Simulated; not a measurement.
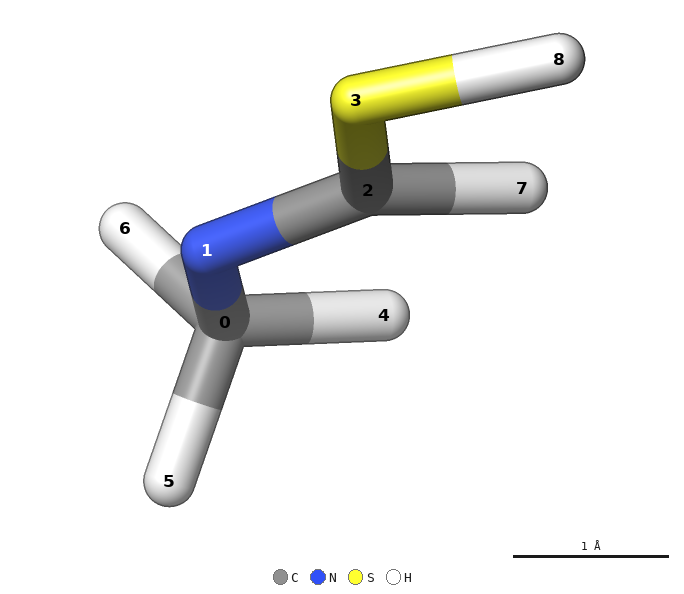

The picture shows the input geometry. Atoms are numbered from 0, in the order of the input.

The calculation was set up as follows.

```yaml
crystal:
  periodic: [false, false, false]
  atoms:
    - {symbol: C, position_ang: [-0.059185, 1.460333, 0.196119]}
    - {symbol: N, position_ang: [0.415399, 0.174874, 0.632766]}
    - {symbol: C, position_ang: [0.096250, -0.832291, -0.043687]}
    - {symbol: S, position_ang: [0.641127, -2.429935, 0.432607]}
    - {symbol: H, position_ang: [-0.672164, 1.417123, -0.716073]}
    - {symbol: H, position_ang: [-0.648895, 1.917841, 0.995157]}
    - {symbol: H, position_ang: [0.795259, 2.118152, 0.015200]}
    - {symbol: H, position_ang: [-0.523672, -0.794985, -0.949792]}
    - {symbol: H, position_ang: [0.044381, -3.077512, -0.579397]}
basis:
  gaussian: {orbitals: def2-SVP}
hamiltonian: {xc: {name: BLYP}, dispersion: d3bjatm}
md: {timestep: 1 fs, n_steps: 50, ensemble: nvt_langevin, temperature: 300, initial_velocities: maxwell_boltzmann, friction: 0.01, seed: 803}
```

It was started with:

```sh
dft run in.yaml --threads 2 --pin off --events-out ev --progress --plain --max-ram 4352MiB
```

Result (its end):

```
mean field -14472.12452809 eV, -531.8407668491 hartree, gradient 2.3e-5 eV, S^2 0.000000; 1 other end points of the search recorded, 0 dependent functions left out
the calculation of the forces begins
reference -14472.12481930 eV, -531.8407775507 hartree; 20, 20 occupied and 65, 65 virtual orbitals, 983 factors
md step    50: t =    50.00 fs  T =   173.3 K  F+E_penalty+E_count = -14472.47220060 eV  E_kin = 0.201581 eV  (29 SCF iters, 3 dispersion substeps)
Total energy: -14472.47249180 eV, -531.8535542794 hartree
Atom 0 at    -0.165468     1.538974     0.314971 Å, force    -1.087157     0.082841    -0.496981 eV/Å
Atom 1 at     0.362110     0.222237     0.502376 Å, force     0.731519    -0.450192     0.619637 eV/Å
Atom 2 at     0.123229    -0.852264    -0.115317 Å, force    -1.315178     0.286342    -1.065737 eV/Å
Atom 3 at     0.797700    -2.437700     0.469151 Å, force     0.019980     0.793285     0.389856 eV/Å
Atom 4 at    -1.035339     1.631354    -0.435682 Å, force     0.437472    -0.213194     0.649546 eV/Å
Atom 5 at    -0.489374     1.916287     1.333681 Å, force     0.150391     0.038868    -0.773911 eV/Å
Atom 6 at     0.615697     2.210180    -0.100887 Å, force     0.169379     0.038614     0.310255 eV/Å
Atom 7 at    -0.630862    -0.931522    -1.027250 Å, force     1.021886    -0.038947     1.071728 eV/Å
Atom 8 at     0.687887    -3.005942    -0.729600 Å, force    -0.128293    -0.537616    -0.704393 eV/Å
Dipole moment:    -0.178780     0.063470    -0.314592 e Å
```

Self-consistency was reached.

The run behind this (9 atoms in its input) took 67 s of wall time on 2 threads of Arm Neoverse V1. The host was shared, so the time is rough. The program was a development build.
